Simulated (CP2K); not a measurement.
# CH3Cl3Si (methyltrichlorosilane): HF/STO-3G

Aim: the energy change on altering one bond length of CH3Cl3Si (methyltrichlorosilane) at HF/STO-3G, from 2 runs. 

The calculation is run with CP2K 2026.2.

3 further runs of the same task are left out: 3 that didn't finish.

### 1 The molecule

The species is CH3Cl3Si (8 atoms), meant as a singlet with charge 0. SMILES: `C[Si](Cl)(Cl)Cl`. Geometry: relaxed at PBE0-D4/def2-TZVP.

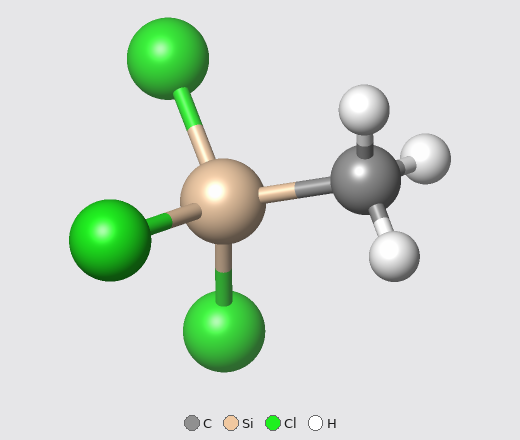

The structure, seen from a chosen angle (carbon grey, silicon light orange, chlorine green, hydrogen white).

### 2 The energy at HF/STO-3G

molecule.xyz reads:

```xyz
8

C     -0.728900    -0.279600     0.686100
Si     0.568900     0.197900    -0.528700
Cl     2.360400    -0.640000    -0.033600
Cl     0.065900    -0.429500    -2.402200
Cl     0.801200     2.223000    -0.573800
H     -0.844500    -1.365200     0.700800
H     -0.448300     0.061100     1.684800
H     -1.682600     0.175200     0.410800
```

gas.inp reads:

```
&GLOBAL
    PROJECT gas
    RUN_TYPE ENERGY
    PRINT_LEVEL MEDIUM
&END GLOBAL
&FORCE_EVAL
    METHOD Quickstep
    &DFT
        BASIS_SET_FILE_NAME ./sto_3g.basis
        POTENTIAL_FILE_NAME POTENTIAL
        CHARGE 0
        MULTIPLICITY 1
        &QS
            METHOD GAPW
            EPS_DEFAULT 1.0E-10
        &END QS
        &MGRID
            CUTOFF 280
            REL_CUTOFF 50
            NGRIDS 4
        &END MGRID
        &POISSON
            PERIODIC NONE
            POISSON_SOLVER MULTIPOLE
        &END POISSON
        &SCF
            SCF_GUESS ATOMIC
            EPS_SCF 1.0E-07
            MAX_SCF 80
            ADDED_MOS 3
            &DIAGONALIZATION
                ALGORITHM STANDARD
            &END DIAGONALIZATION
            &MIXING
                METHOD DIRECT_P_MIXING
                ALPHA 0.4
            &END MIXING
        &END SCF
        &XC
            &XC_FUNCTIONAL NONE
            &END XC_FUNCTIONAL
            &HF
                FRACTION 1
                &SCREENING
                    EPS_SCHWARZ 1.0E-10
                    SCREEN_ON_INITIAL_P F
                &END SCREENING
                &INTERACTION_POTENTIAL
                    POTENTIAL_TYPE COULOMB
                &END INTERACTION_POTENTIAL
                &MEMORY
                    MAX_MEMORY 1050
                &END MEMORY
            &END HF
        &END XC
        &PRINT
            &MOMENTS
                PERIODIC F
                REFERENCE COM
                MAX_MOMENT 1
            &END MOMENTS
            &MO ON
                ENERGIES T
                OCCUPATION_NUMBERS T
                NDIGITS 6
                &EACH
                    QS_SCF 0
                &END EACH
                ADD_LAST NUMERIC
            &END MO
            &LOWDIN ON
            &END LOWDIN
            &HIRSHFELD OFF
            &END HIRSHFELD
        &END PRINT
    &END DFT
    &SUBSYS
        &CELL
            ABC [angstrom] 11 10.6 11.1
            PERIODIC NONE
        &END CELL
        &TOPOLOGY
            COORD_FILE_NAME molecule.xyz
            COORD_FILE_FORMAT XYZ
            &CENTER_COORDINATES
            &END CENTER_COORDINATES
        &END TOPOLOGY
        &KIND C
            BASIS_SET STO-3G
            POTENTIAL ALL
            LEBEDEV_GRID 194
            RADIAL_GRID 100
        &END KIND
        &KIND Si
            BASIS_SET STO-3G
            POTENTIAL ALL
            LEBEDEV_GRID 194
            RADIAL_GRID 100
        &END KIND
        &KIND Cl
            BASIS_SET STO-3G
            POTENTIAL ALL
            LEBEDEV_GRID 194
            RADIAL_GRID 100
        &END KIND
        &KIND H
            BASIS_SET STO-3G
            POTENTIAL ALL
            LEBEDEV_GRID 194
            RADIAL_GRID 100
        &END KIND
    &END SUBSYS
&END FORCE_EVAL
```

Started as:

```sh
OMP_NUM_THREADS=1 cp2k.psmp -i gas.inp -o gas.out
```

Output:

```text
CP2K| version string:                                       CP2K version 2026.2
[...]
 GLOBAL| Method name                                                        CP2K
[...]
 GLOBAL| Run type                                                         ENERGY
[...]
 DFT| Spin restricted Kohn-Sham (RKS) calculation                            RKS
 DFT| Multiplicity                                                             1
[...]
 DFT| Charge                                                                   0
[...]
 QS| Method:                                                                GAPW
[...]
 QS| Density cutoff [a.u.]:                                                140.0
[...]
 QS| Relative density cutoff [a.u.]:                                        25.0
[...]
                             - Atoms:                                          8
[...]
                             - Spherical basis functions:                     44
[...]
 Number of electrons:                                                         74
[...]
     1 P_Mix/Diag. 0.40E+00    1.3     1.28040363     -1688.1388678068 -1.69E+03
[...]
    16 DIIS/Diag.  0.23E-07    0.3     0.00000003     -1688.6834349313  4.55E-13
  *** SCF run converged in    16 steps ***
[...]
  Overlap energy of the core charge distribution:               0.00000255071914
  Self energy of the core charge distribution:               -755.53185493051467
  Core Hamiltonian energy:                                   -941.85606298810569
  Hartree energy:                                             186.58052620131645
  Exchange-correlation energy:                                  0.00000000000000
  Hartree-Fock Exchange energy:                              -109.62487572277134
[...]
                     Mulliken Population Analysis
 #  Atom  Element  Kind  Atomic population                           Net charge
       1     C        1          6.366738                             -0.366738
       2     Si       2         12.910926                              1.089074
       3     Cl       3         17.330947                             -0.330947
       4     Cl       3         17.330864                             -0.330864
       5     Cl       3         17.330456                             -0.330456
       6     H        4          0.910173                              0.089827
       7     H        4          0.909976                              0.090024
       8     H        4          0.909919                              0.090081
 # Total charge                             74.000000                  0.000000
[...]
  Dipole moment [Debye]
    X= -0.2226597E+01 Y= -0.8147045E+00 Z=  0.2083117E+01  Total=      3.1560820
 ENERGY| Total FORCE_EVAL ( QS ) energy [hartree]          -1688.683434931299871
[...]
```

Run time: 6.3 s. Hardware: 1 thread of Arm Neoverse V2, shared host; peak memory 0.65 GiB.

### 3 The distorted shape, same level

run.inp reads:

```
&GLOBAL
  PROJECT run
  RUN_TYPE ENERGY
  PRINT_LEVEL MEDIUM
&END GLOBAL

&FORCE_EVAL
  METHOD QUICKSTEP
  &DFT
    BASIS_SET_FILE_NAME ./sto_3g.basis
    POTENTIAL_FILE_NAME POTENTIAL
    CHARGE 0
    MULTIPLICITY 1
    &QS
      METHOD GAPW
      EPS_DEFAULT 1.0E-10
    &END QS
    &MGRID
      CUTOFF 280
      REL_CUTOFF 50
      NGRIDS 4
    &END MGRID
    &POISSON
      PERIODIC NONE
      POISSON_SOLVER MULTIPOLE
    &END POISSON
    &SCF
      SCF_GUESS ATOMIC
      EPS_SCF 1.0E-06
      MAX_SCF 40
      &OT ON
        MINIMIZER CG
        PRECONDITIONER FULL_SINGLE_INVERSE
        LINESEARCH 3PNT
      &END OT
      &OUTER_SCF
        EPS_SCF 1.0E-06
        MAX_SCF 10
      &END OUTER_SCF
    &END SCF
    &XC
      &XC_FUNCTIONAL NONE
      &END XC_FUNCTIONAL
      &HF
        FRACTION 1
        &SCREENING
          EPS_SCHWARZ 1.0E-10
          SCREEN_ON_INITIAL_P F
        &END SCREENING
        &INTERACTION_POTENTIAL
          POTENTIAL_TYPE COULOMB
        &END INTERACTION_POTENTIAL
        &MEMORY
          MAX_MEMORY 1050
        &END MEMORY
      &END HF
    &END XC
    &PRINT
      &MOMENTS
        PERIODIC F
        REFERENCE COM
        MAX_MOMENT 1
      &END MOMENTS
      &MO_CUBES
        NLUMO 5
        NHOMO -1
        WRITE_CUBE F
      &END MO_CUBES
      &LOWDIN ON
      &END LOWDIN
      &HIRSHFELD OFF
      &END HIRSHFELD
    &END PRINT
  &END DFT
  &SUBSYS
    &CELL
      ABC [angstrom] 11 10.6 12.6
      PERIODIC NONE
    &END CELL
    &COORD
      C     -0.326503     0.222316     2.184889
      Si     0.971297     0.699816     0.970089
      Cl     2.762797    -0.138084     1.465189
      Cl     0.065900    -0.429500    -2.402200
      Cl     1.203597     2.724916     0.924989
      H     -0.442103    -0.863284     2.199589
      H     -0.045903     0.563016     3.183589
      H     -1.280203     0.677116     1.909589
    &END COORD
    &TOPOLOGY
      &CENTER_COORDINATES
      &END CENTER_COORDINATES
    &END TOPOLOGY
    &KIND C
      BASIS_SET STO-3G
      POTENTIAL ALL
      LEBEDEV_GRID 194
      RADIAL_GRID 100
    &END KIND
    &KIND Si
      BASIS_SET STO-3G
      POTENTIAL ALL
      LEBEDEV_GRID 194
      RADIAL_GRID 100
    &END KIND
    &KIND Cl
      BASIS_SET STO-3G
      POTENTIAL ALL
      LEBEDEV_GRID 194
      RADIAL_GRID 100
    &END KIND
    &KIND H
      BASIS_SET STO-3G
      POTENTIAL ALL
      LEBEDEV_GRID 194
      RADIAL_GRID 100
    &END KIND
  &END SUBSYS
&END FORCE_EVAL
```

Started as:

```sh
OMP_NUM_THREADS=1 cp2k.psmp -i run.inp > run.out 2>&1
```

Output:

```text
CP2K| version string:                                       CP2K version 2026.2
[...]
 GLOBAL| Method name                                                        CP2K
[...]
 GLOBAL| Run type                                                         ENERGY
[...]
 DFT| Spin restricted Kohn-Sham (RKS) calculation                            RKS
 DFT| Multiplicity                                                             1
[...]
 DFT| Charge                                                                   0
[...]
 QS| Method:                                                                GAPW
[...]
 QS| Density cutoff [a.u.]:                                                140.0
[...]
 QS| Relative density cutoff [a.u.]:                                        25.0
[...]
                             - Atoms:                                          8
[...]
                             - Spherical basis functions:                     44
[...]
 Number of electrons:                                                         74
[...]
     1 OT CG       0.64E-01    1.2     1.18693206     -1611.0426435833 -1.61E+03
[...]
    25 OT CG       0.11E-02    0.3     0.00000086     -1688.4514298664 -1.82E-12
  *** SCF run converged in    25 steps ***
[...]
  Overlap energy of the core charge distribution:               0.00000254149890
  Self energy of the core charge distribution:               -755.53185493051467
  Core Hamiltonian energy:                                   -941.83933462382754
  Hartree energy:                                             186.52577403149195
  Exchange-correlation energy:                                  0.00000000000000
  Hartree-Fock Exchange energy:                              -109.49954646416558
[...]
                     Mulliken Population Analysis
 #  Atom  Element  Kind  Atomic population                           Net charge
       1     C        1          6.359075                             -0.359075
       2     Si       2         12.944993                              1.055007
       3     Cl       3         17.270071                             -0.270071
       4     Cl       3         17.474298                             -0.474298
       5     Cl       3         17.269442                             -0.269442
       6     H        4          0.894866                              0.105134
       7     H        4          0.892679                              0.107321
       8     H        4          0.894576                              0.105424
 # Total charge                             74.000000                 -0.000000
[...]
  Dipole moment [Debye]
    X= -0.7323683E+00 Y=  0.9794229E+00 Z=  0.7268842E+01  Total=      7.3710039
[...]
 HOMO - LUMO gap [eV] :    5.544452
 ENERGY| Total FORCE_EVAL ( QS ) energy [hartree]          -1688.451429866378930
[...]
```

Wall time 3.3 min (1 thread of Arm Neoverse V2, shared host); peak memory 0.69 GiB.

### 4 What came out

Level: HF/STO-3G.

| quantity | value |
| --- | --- |
| first shape: total energy | -1688.68343 Eh |
| first shape: dipole moment | 3.16 D |
| first shape: HOMO energy | -11.09 eV |
| first shape: LUMO energy | 6.69 eV |
| first shape: HOMO–LUMO gap | 17.77 eV |
| distorted shape: total energy | -1688.45143 Eh |
| distorted shape: dipole moment | 7.37 D |
| distorted shape: HOMO energy | -6.34 eV |
| distorted shape: LUMO energy | -0.80 eV |
| distorted shape: HOMO–LUMO gap | 5.54 eV |
| energy change with the Si2–Cl4 bond stretched from 2.039 to 3.670 Å | 6.313 eV |

In words: One bond (distorted shape) is far stretched, which a spin-restricted single reference describes badly; a broken-symmetry solution may lie lower. With the Si2–Cl4 bond stretched from 2.039 to 3.670 Å the energy rises by 6.31 eV (146 kcal/mol). The first shape isn't relaxed at this level, so the change isn't measured from a minimum. A restricted reference can't describe the breaking bond well at this length. The minimal basis adds a large error of its own.
